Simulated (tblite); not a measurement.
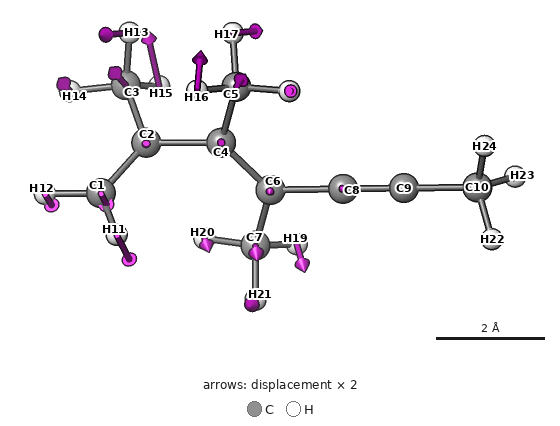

A relaxation of C₁₀H₁₄. The starting structure is drawn; purple arrows show the displacements, 2 times their true length. The two geometries are superimposed by the best rigid fit.

The picture is a ball-and-stick view, seen at a tilt.

Level of theory: GFN2-xTB geometry optimisation, gas phase in tblite. 

What did the optimiser do to the structure, and how much energy did it gain?

The energy falls by 11.6 kJ/mol in 143 geometry steps. The largest move after the best rigid fit is that of an H atom, 0.67 Å. By element the largest moves are H 0.67 Å, C 0.40 Å. Among the contacts that change: C–C 1.444 → 1.417 Å, C–H 1.097 → 1.078 Å, C–C 1.362 → 1.345 Å, C–C 1.494 → 1.502 Å. Among the angles between lasting bonds that change: C–C–H 114.2° → 110.4°, C–C–C 124.6° → 121.3°, H–C–H 106.2° → 109.4°. Among other motions, groups turn about C–C by about 25°.
